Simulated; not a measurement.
Input file:

```
crystal:
  periodic: [false, false, false]
  atoms:
    - {symbol: Ga, position_ang: [-0.967150, -1.216084, 2.354931]}
    - {symbol: C, position_ang: [1.864087, -0.030123, -0.708253]}
    - {symbol: O, position_ang: [-1.496214, 0.411674, 0.825709]}
    - {symbol: C, position_ang: [-1.435643, 0.670667, -0.351902]}
    - {symbol: H, position_ang: [1.456176, -0.553499, -1.573752]}
    - {symbol: H, position_ang: [-2.630265, -1.312713, 2.531791]}
    - {symbol: H, position_ang: [1.679824, 1.040559, -0.803990]}
    - {symbol: H, position_ang: [2.939006, -0.201987, -0.663749]}
    - {symbol: H, position_ang: [1.404077, -0.406642, 0.206741]}
    - {symbol: H, position_ang: [-1.337073, -0.116048, -1.115884]}
    - {symbol: H, position_ang: [-1.476824, 1.714097, -0.701541]}
basis:
  gaussian: {orbitals: def2-TZVPP}
hamiltonian: {xc: pbe0, dispersion: d4}
output: {orbitals: {seedname: orbitals}}
```

Command:

```sh
dft run in.yaml --threads 4 --pin off --events-out ev --progress --plain --max-ram 9574MiB
```

The product side of a reaction path; geometry: PBE0-D4/def2-TZVP; a saddle point, not a minimum.

The calculation used RKS PBE0-D4/def2-TZVPP.

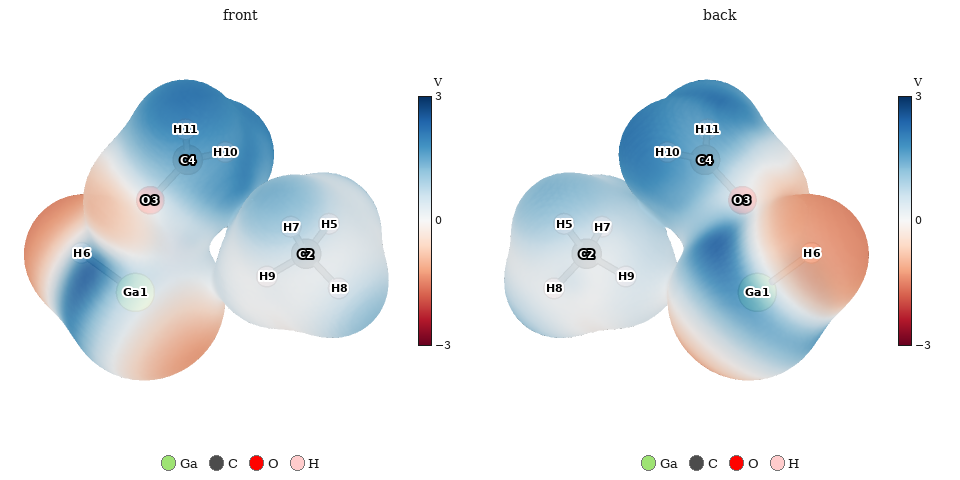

GaH···CH₄···CH₂O. The molecular electrostatic potential painted on the density surface at 0.004 e/bohr³, seen from the front and from behind; the colour scale runs from red (negative) to blue (positive).

**Describe the electrostatic potential map.**

The most negative region (about −1.4 V) lies over H6, the most positive (about +2.3 V) over Ga1.

Cost: a run of the PBE0-D4/def2-TZVPP calculation behind this (11 atoms in its input) took 2.2 s (wall time) on 4 threads of Intel Xeon Platinum 8375C. The host was shared with other jobs. The program was a development build.
